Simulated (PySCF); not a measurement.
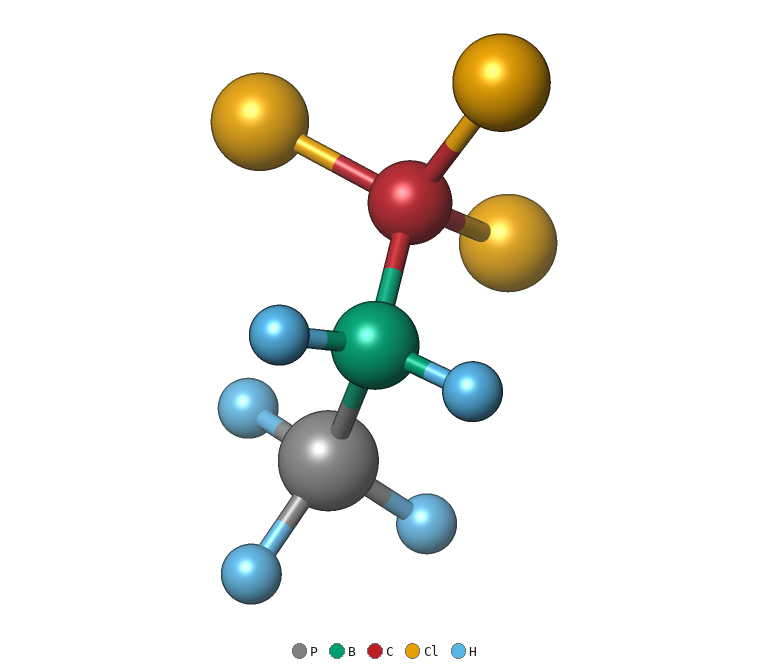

Computed geometry: GFN2-xTB optimisation. No frequency run is at hand to confirm it as a minimum.

What is the molecular formula?

Answer. CH₅BCl₃P, 11 atoms: 1 carbon, 5 hydrogen, 1 boron, 3 chlorine and 1 phosphorus.

Name functional groups in it.

Answer. Among them: C–Cl bond, B–H bond.

Count the bonded pairs by element.

Answer. 3 C–Cl, 3 P–H, 2 B–H, 1 B–P, 1 C–B.

Describe its rings.

Answer. It has no ring.

The parts below concern this one geometry. Atoms keep their numbers from picture to picture.

### Shape

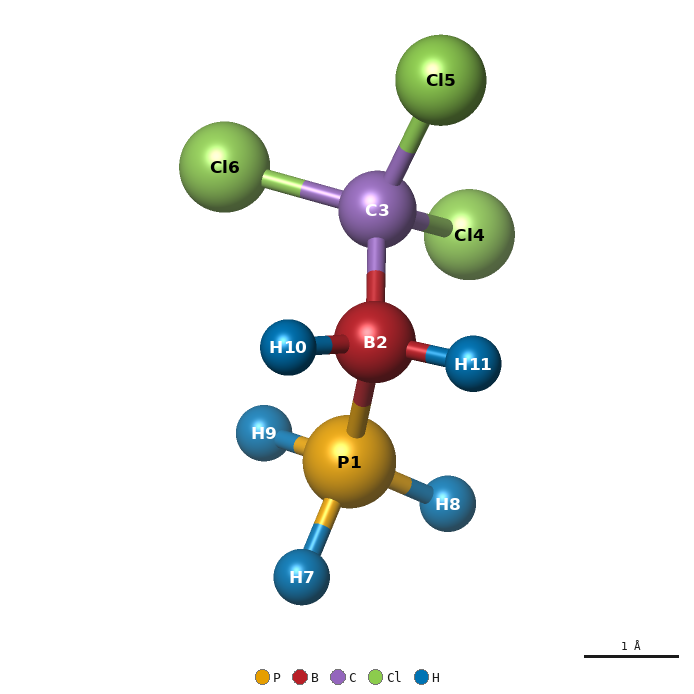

No frequency run is at hand to confirm it as a minimum.

Give these bond angles: B2–P1–H7, B2–P1–H8, B2–P1–H9, P1–B2–C3, P1–B2–H10, P1–B2–H11, C3–B2–H10, C3–B2–H11, B2–C3–Cl4, B2–C3–Cl5, B2–C3–Cl6, Cl4–C3–Cl5, Cl4–C3–Cl6, Cl5–C3–Cl6.

| angle | degrees |
| --- | --- |
| B2–P1–H7 | 115.8 |
| B2–P1–H8 | 121.4 |
| B2–P1–H9 | 118.4 |
| P1–B2–C3 | 100.7 |
| P1–B2–H10 | 108.7 |
| P1–B2–H11 | 107.8 |
| C3–B2–H10 | 112.4 |
| C3–B2–H11 | 111.7 |
| B2–C3–Cl4 | 108.2 |
| B2–C3–Cl5 | 114.9 |
| B2–C3–Cl6 | 111.7 |
| Cl4–C3–Cl5 | 108.2 |
| Cl4–C3–Cl6 | 105.4 |
| Cl5–C3–Cl6 | 108.0 |

### Bond orders

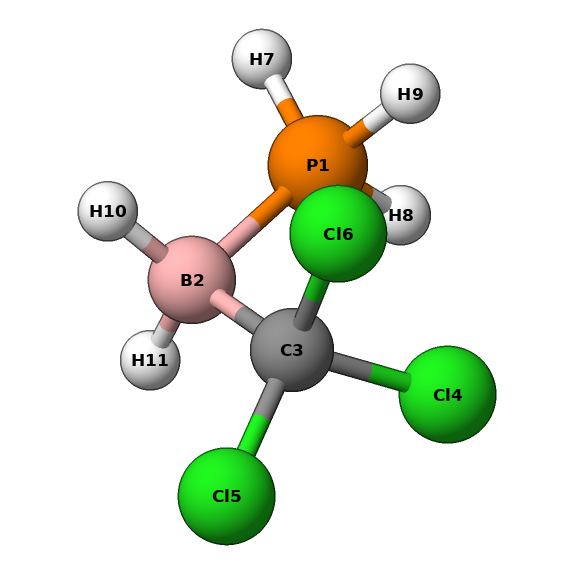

Every bond is drawn as one stick. No frequency run is at hand to confirm it as a minimum. Level of theory: PBE0/pcSseg-1 (PySCF 2.14.0).

List the Mayer bond orders of P1–B2, P1–H7, P1–H8, P1–H9, B2–C3, B2–H10, B2–H11, C3–Cl4, C3–Cl5, C3–Cl6.

```
  bond  Mayer order  length (Å)
 P1–B2         0.72       1.926
 P1–H7         0.94       1.385
 P1–H8         0.94       1.376
 P1–H9         0.93       1.375
 B2–C3         0.69       1.648
B2–H10         0.97       1.184
B2–H11         0.95       1.185
C3–Cl4         0.94       1.798
C3–Cl5         1.05       1.764
C3–Cl6         0.99       1.788
```

### Charges

The questions are on Mulliken charges. No frequency run is at hand to confirm it as a minimum. Properties computed with PBE0/pcSseg-1, gas phase (PySCF 2.14.0).

Give the Mulliken charges atom by atom.

```tsv
atom	value (e)
P1	0.08
B2	−0.05
C3	−0.46
Cl4	−0.04
Cl5	0.02
Cl6	−0.01
H7	0.09
H8	0.11
H9	0.11
H10	0.07
H11	0.07
```

### Excitation

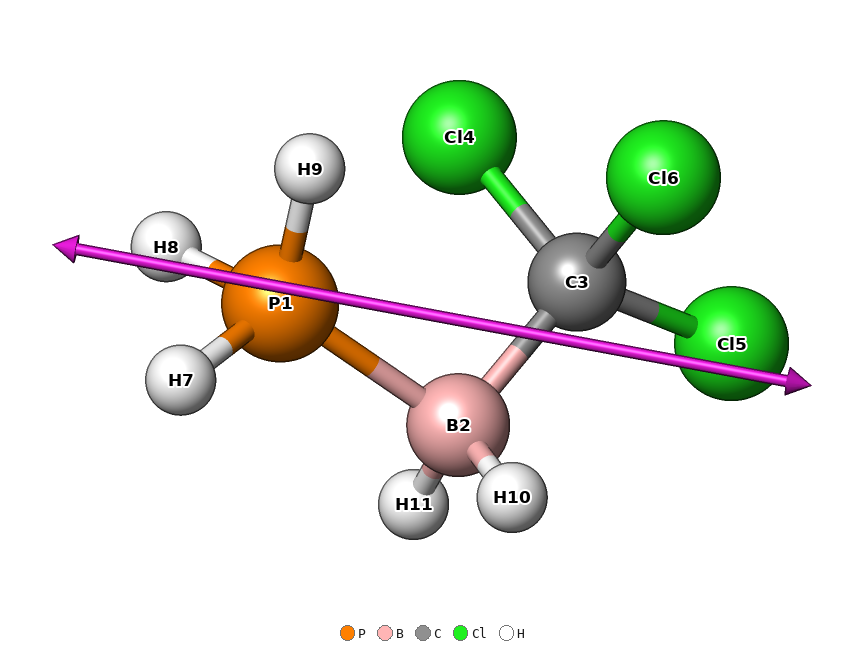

The double arrow shows the direction of the transition dipole to excited singlet state 5 (its length means nothing). No frequency run is at hand to confirm it as a minimum. Method: TDDFT PBE0/def2-SVPD, vertical, gas phase, core orbitals frozen in the response (PySCF 2.14.0).

Give its energy, strength and character.

Answer. 6.92 eV (179 nm), oscillator strength 0.041, mainly HOMO → LUMO+1 (weight 0.71); transition dipole 1.24 D.

### Quadrupole coupling

No frequency run is at hand to confirm it as a minimum. Electric field gradients from the ground-state density, PBE0/pcSseg-1 (PySCF 2.14.0), non-relativistic apart from any core potentials.

Give the largest field-gradient component, the quadrupole coupling constant and the asymmetry for 11B at B2 (Q = 40.59 mb), 35Cl at Cl4 (Q = −81.7 mb), 35Cl at Cl5 (Q = −81.7 mb), 35Cl at Cl6 (Q = −81.7 mb).

| atom | V_zz (a.u.) | e²qQ/h (MHz) | η |
| --- | --- | --- | --- |
| B2 | 0.207 | 1.98 | 0.71 |
| Cl4 | 3.811 | −73.2 | 0.10 |
| Cl5 | 4.253 | −81.6 | 0.03 |
| Cl6 | 4.083 | −78.4 | 0.05 |

Mulliken values depend strongly on the basis set and can even reverse the polarity of a bond. The geometry is semi-empirical. Around B, P such bond lengths and angles can be off by a tenth of an ångström or more and by several degrees, and values that hang on the shape move with them.

Wall time of the runs with 11 atoms in the input: PBE0/pcSseg-1 NMR shielding, 13 s; TDDFT PBE0/def2-SVPD, 18 s. They ran on one thread of Arm Neoverse V2. Each time covers all that its run computed. The hosts were shared with other jobs, which can slow a run.
